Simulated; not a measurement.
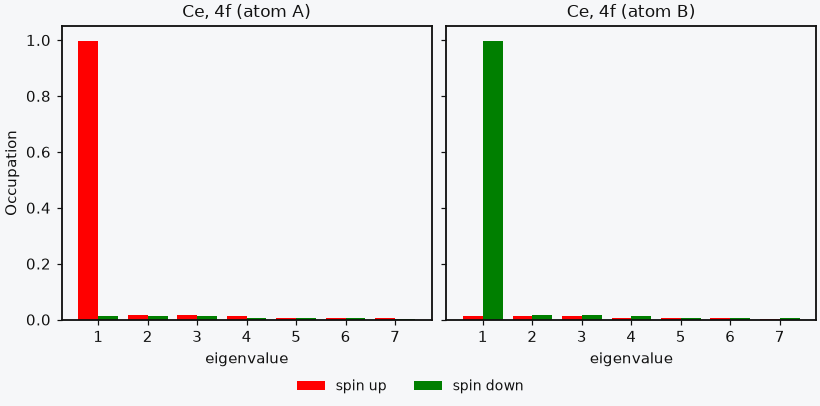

Eigenvalues of the local occupation matrix of the f shell, one panel for each unlike atom (Löwdin-orthogonalised atomic projectors). System: CeS, space group Fm-3m (No. 225), 4 atoms in the cell, rocksalt type. Method: DFT PBE+U, scalar-relativistic, plane waves, PAW, Ueff = 5 eV on Ce f, spin-polarised, 4×4×4 k mesh, 420 eV cutoff.

Counting eigenvalues over 0.6 as filled, Ce (atom A) has 1 filled f state (f¹), 1 up and 0 down; the eigenvalues sum to 1.1; Ce (atom B) has 1 filled f state (f¹), 0 up and 1 down; the eigenvalues sum to 1.1.

The run may have settled in a state above the lowest, so this need not be the ground state. The k mesh is coarse for this system.

Time and hardware: the PBE+U single point behind this (4 atoms in its input) needed 8 s (wall time) on 4 threads of Arm Neoverse V2, with a peak memory of 0.47 GiB. The host was shared, so the time is rough. The program was a development build.
